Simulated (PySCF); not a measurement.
# SiSe (SMILES [Si][Se]) at CISD/STO-6G

We compute a single-point energy of SiSe. 

Program for the calculation: PySCF 2.14.0.

7 further runs of the same task are left out: 7 set aside as unsound or not needed.

**1. The structure to begin with**

The species is SiSe (2 atoms), meant as a singlet with charge 0. SMILES: `[Si][Se]`. The Si1–Se2 distance was set to 2.474 Å, away from the relaxed value.

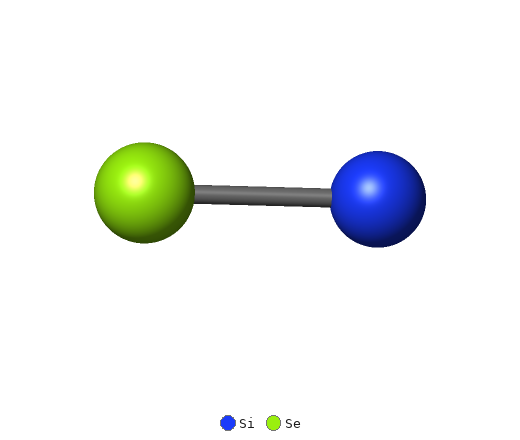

Viewed from a chosen angle; silicon blue, selenium green.

**2. A single-point energy at CISD/STO-6G**

job.py reads:

```python
from pyscf import gto, ci

mol = gto.Mole()
mol.atom = '''
Si       0.000000       0.000000      -0.380910
Se       0.000000       0.000000       2.093090
'''
mol.max_memory = 1860
mol.verbose = 4
mol.basis = 'sto-6g'
mol.charge = 0
mol.build()

mf = mol.RHF()
mf.conv_tol = 1e-10
mf.kernel()
if not mf.converged:
    mf = mf.newton().run(mf.mo_coeff, mf.mo_occ)

cisd = ci.CISD(mf, frozen=14)
cisd.kernel()
etot = cisd.e_tot
print('E = %.10f Eh' % etot)
```

The run is started by

```console
$ OMP_NUM_THREADS=1 python job.py
```

Output:

```text
PySCF version 2.14.0

[INPUT] num. atoms = 2
[INPUT] num. electrons = 48
[INPUT] charge = 0
[INPUT] spin (= nelec alpha-beta = 2S) = 0
[INPUT] symmetry False subgroup None
[INPUT] Mole.unit = angstrom
[INPUT] Symbol           X                Y                Z      unit          X                Y                Z       unit  Magmom
[INPUT]  1 Si     0.000000000000   0.000000000000  -0.380910000000 AA    0.000000000000   0.000000000000  -0.719815578108 Bohr   0.0
[INPUT]  2 Se     0.000000000000   0.000000000000   2.093090000000 AA    0.000000000000   0.000000000000   3.955366854066 Bohr   0.0

nuclear repulsion = 101.81420872996
number of shells = 13
number of NR pGTOs = 162
number of NR cGTOs = 27
basis = sto-6g
ecp = {}

******** <class 'pyscf.scf.hf.RHF'> ********
method = RHF
initial guess = minao
damping factor = 0
level_shift factor = 0
DIIS = <class 'pyscf.scf.diis.CDIIS'>
diis_start_cycle = 1
diis_space = 8
diis_damp = 0
SCF conv_tol = 1e-10
SCF conv_tol_grad = None
SCF max_cycles = 50
direct_scf = True
direct_scf_tol = 1e-13
Set gradient conv threshold to 1e-05
Initial guess from minao.
init E= -2672.11543970597
  HOMO = -0.429222348477307  LUMO = -0.0342237769174919  gap/eV = 10.74846
cycle= 1 E= -2675.10517877654  delta_E= -2.99  |g|= 0.544  |ddm|= 2.01
  HOMO = -0.104690945611502  LUMO = 0.101003478509014  gap/eV = 5.59723
cycle= 2 E= -2673.11403503186  delta_E= 1.99  |g|= 1.85  |ddm|= 4.66
  HOMO = -0.096933928640734  LUMO = 0.0960888716246152  gap/eV = 5.25242
cycle= 3 E= -2675.46071462304  delta_E= -2.35  |g|= 0.0604  |ddm|= 3.46
  HOMO = -0.187369484770863  LUMO = 0.17218263410948  gap/eV = 9.78391
cycle= 4 E= -2675.46493056265  delta_E= -0.00422  |g|= 0.0444  |ddm|= 0.237
  HOMO = -0.17800627227715  LUMO = 0.160759699770325  gap/eV = 9.21829
cycle= 5 E= -2675.46617679324  delta_E= -0.00125  |g|= 0.0388  |ddm|= 0.104
  HOMO = -0.169169942634552  LUMO = 0.153222453189133  gap/eV = 8.77274
cycle= 6 E= -2675.4678277062  delta_E= -0.00165  |g|= 0.0104  |ddm|= 0.235
  HOMO = -0.171085497457161  LUMO = 0.155556299661868  gap/eV = 8.88838
cycle= 7 E= -2675.46787943316  delta_E= -5.17e-05  |g|= 0.00407  |ddm|= 0.013
  HOMO = -0.170838267437106  LUMO = 0.155273254518888  gap/eV = 8.87395
cycle= 8 E= -2675.46788912398  delta_E= -9.69e-06  |g|= 0.000119  |ddm|= 0.00995
  HOMO = -0.170752919943547  LUMO = 0.155216615010847  gap/eV = 8.87008
cycle= 9 E= -2675.46788914318  delta_E= -1.92e-08  |g|= 7.08e-05  |ddm|= 0.000882
  HOMO = -0.170753564819539  LUMO = 0.155215757946939  gap/eV = 8.87008
cycle= 10 E= -2675.46788914602  delta_E= -2.84e-09  |g|= 5.63e-06  |ddm|= 0.000142
  HOMO = -0.170753739695872  LUMO = 0.15521595203107  gap/eV = 8.87009
cycle= 11 E= -2675.46788914604  delta_E= -2.5e-11  |g|= 1.21e-07  |ddm|= 1.39e-05
  HOMO = -0.170753783818367  LUMO = 0.155215998400769  gap/eV = 8.87009
Extra cycle  E= -2675.46788914604  delta_E= 5.46e-12  |g|= 9.58e-08  |ddm|= 4.22e-07
converged SCF energy = -2675.46788914604

******** <class 'pyscf.ci.cisd.RCISD'> ********
CISD nocc = 10, nmo = 13
frozen orbitals 14
max_cycle = 50
direct = 0
conv_tol = 1e-09
max_cycle = 50
max_space = 12
lindep = 0
nroots = 1
Init t2, MP2 energy = -0.0933420187923548
RCISD converged
E(RCISD) = -2675.568743034122  E_corr = -0.1008538880831092
E = -2675.5687430341 Eh
```

Wall time 1.5 s (1 thread of Arm Neoverse V1, shared host); peak memory 0.12 GiB.

**3. Outcome**

Level: CISD/STO-6G, 14 core orbitals frozen.

```
                                    quantity           value
                                total energy  -2675.56874 Eh
        dipole moment (Hartree–Fock density)          5.69 D
         HOMO energy (Hartree–Fock orbitals)        -4.65 eV
         LUMO energy (Hartree–Fock orbitals)         4.22 eV
       HOMO–LUMO gap (Hartree–Fock orbitals)         8.87 eV
correlation energy (14 core orbitals frozen)      -100.9 mEh
```
